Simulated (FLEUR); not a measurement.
# Ga₃Fe₁₃: which moments are parallel?

Ga₃Fe₁₃ in the tetragonal space group P4/mmm. Collinear spins, PBE in FLEUR. Arrows show the moments; their direction in space is only a way to draw them. Other atoms are drawn small. Thin lines mark a cell that repeats in the calculation.

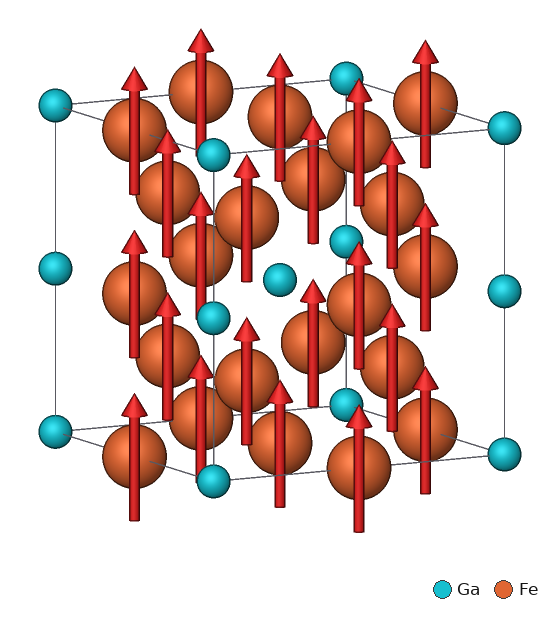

The Fe atoms carry 2.40 to 2.62 μB each, as FLEUR attributes them to the atoms. Weaker moments, up to 0.12 μB on Ga, have no arrow. All Fe moments point the same way: the order is ferromagnetic. One run doesn't tell whether another order has a lower energy.

The run (FLEUR, SCF, PBE, LAPW, spin-polarised, Ga3Fe13, 16 atoms, k-mesh 7×7×7) took 17 min on 4 MPI ranks of Arm Neoverse V2, shared host.
